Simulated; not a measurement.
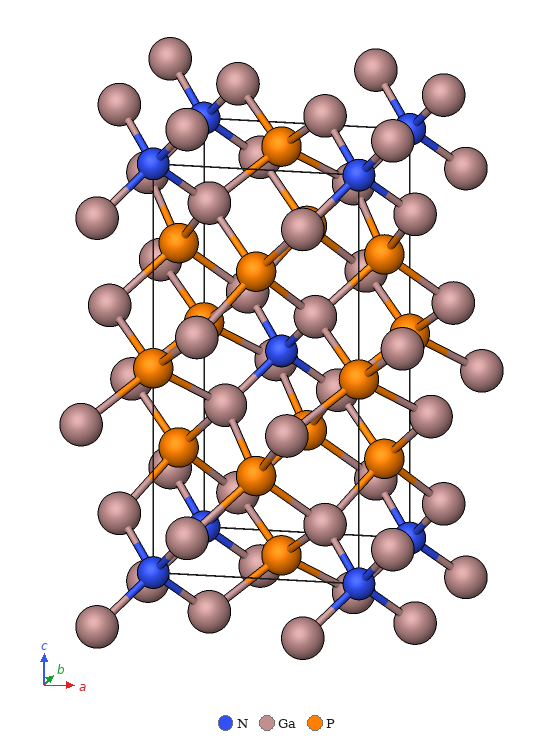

Crystal structure, ball-and-stick style, seen slightly off an axis. One conventional unit cell is framed, with atoms on its boundary repeated. Atoms of adjacent cells appear where they bond to atoms in the box.

Ga4P3N, space group I-42m (No. 121), a = 5.224 Å, b = 5.224 Å, c = 10.338 Å, α = 90.00°, β = 90.00°, γ = 90.00°. Starting structure: a structure type filled with these elements by a generator (whether the compound takes this form wasn't checked). Earlier steps of the study may have refined or changed the cell and positions. It was run through an electronic-structure code as a DFT input.

This one geometry was computed with an electronic-structure code (DFT, plane waves, PAW) at five levels of theory: PBE with spin-orbit coupling, PBE0, r2SCAN, HSE06 and PBE. It was relaxed beforehand with r2SCAN.

Which level gives the highest pressure at this volume, and what does that say about its equilibrium volume?

Highest: PBE with spin-orbit coupling (3.0 GPa) and PBE (3.0 GPa), which points to the largest equilibrium volume. Lowest, with the smallest volume: PBE0 (0.2 GPa), r2SCAN (0.0 GPa) and HSE06 (0.4 GPa). Levels within 0.5 GPa of each other can't be told apart.

How does the band gap change with the level of theory?

PBE with spin-orbit coupling: a gap of 0.88 eV, indirect, though the smallest direct gap is only 3 meV larger; PBE: a gap of 0.90 eV, direct; r2SCAN: a gap of 1.23 eV, indirect, though the smallest direct gap is only 4 meV larger; HSE06: a gap of 1.69 eV, indirect, though the smallest direct gap is only 3 meV larger; PBE0: a gap of 2.34 eV, indirect, though the smallest direct gap is only 3 meV larger.

Collect the results in a table.

| level | cutoff (eV) | k-mesh of the run's cell | gap (eV) | pressure (GPa) |
| --- | --- | --- | --- | --- |
| PBE with spin-orbit coupling | 420 | 8×8×8 | 0.88 | 3.0 |
| PBE0 | 420 | 4×4×4 | 2.34 | 0.2 |
| r2SCAN | 500 | 8×8×8 | 1.23 | 0.0 |
| HSE06 | 420 | 4×4×4 | 1.69 | 0.4 |
| PBE | 420 | 8×8×8 | 0.90 | 3.0 |

Gaps are taken on the k-mesh, the band path or extra points of each run.

Time and hardware: 5 timed runs behind this (inputs of 8 atoms) took 22 s to 1.9 min of wall time each (median 49 s), on 2 threads of AMD EPYC 7R13 (Zen 3), plus one NVIDIA H100 GPU for 3 of the runs. For example: PBE band structure, 22 s on 2 threads; r2SCAN single point, 30 s on 2 threads; PBE0 single point, 1.8 min on one NVIDIA H100 GPU, with 2 threads; HSE06 single point, 1.9 min on one NVIDIA H100 GPU, with 2 threads. This isn't a like-for-like benchmark. The hosts were shared with other jobs. The program was a development build.
